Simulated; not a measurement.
# Bands of AlN along high-symmetry lines

A single layer of AlN with a hexagonal cell, flat, with a = 3.110 Å in the plane. The bands below were computed with PBEsol (a plane-wave cutoff of 420 eV and 9 × 9 × 1 k-points). Dots are the computed points. Zero is the top of the valence band.

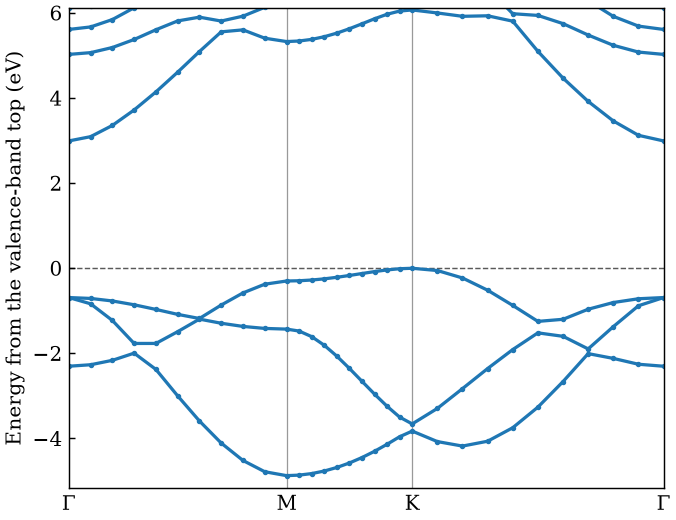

On the lines shown, the highest filled state is at K, the lowest empty one at Γ. The gap between them is 2.99 eV and indirect; the smallest vertical gap is 3.68 eV, at Γ. The top valence bands (3 of them) reach down to −4.9 eV. PBEsol as a rule gives too small a gap, so the measured one is probably larger.

The run (SCF and bands, PBEsol, AlN, 2 atoms, k-mesh 9×9×1, cutoff 420 eV) took 1.2 s on 8 threads of Arm Neoverse V1, shared host.
